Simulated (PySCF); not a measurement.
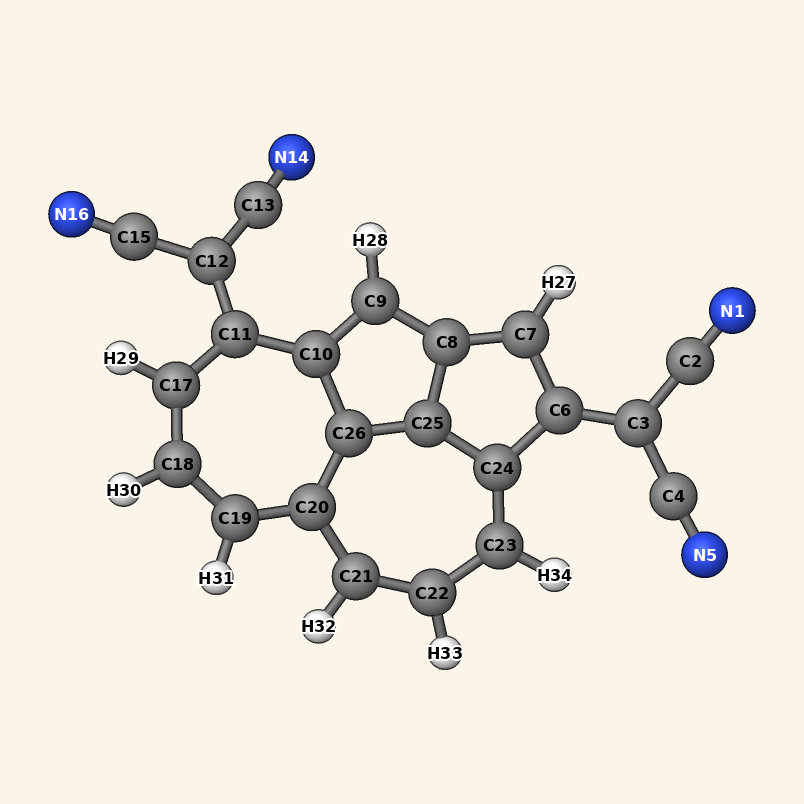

The computed structure is the end point of a GFN2-xTB optimisation. No frequency run is at hand to confirm it as a minimum. Method: GIAO PBE0/pcSseg-1 NMR shielding, non-relativistic, gas phase (PySCF 2.14.0). Principal shieldings σ11 ≤ σ22 ≤ σ33, span Ω = σ33 − σ11, skew κ = 3(σiso − σ22)/Ω.

Give the shielding tensors of the N atoms.

| atom | σ11 | σ22 | σ33 | σiso | Ω | κ |
| --- | --- | --- | --- | --- | --- | --- |
| N1 | −224.5 | −204.2 | 208.5 | −73.4 | 433.0 | 0.91 |
| N5 | −229.0 | −207.2 | 193.3 | −81.0 | 422.2 | 0.90 |
| N14 | −232.3 | −192.8 | 126.2 | −99.6 | 358.5 | 0.78 |
| N16 | −224.7 | −200.9 | 182.9 | −80.9 | 407.6 | 0.88 |

Shieldings and span in ppm.

The PBE0/pcSseg-1 NMR shielding run behind this (34 atoms in its input) needed 85 s of wall time on 2 threads of Arm Neoverse V1, with a peak memory of 1.5 GiB. The host was shared with other jobs.
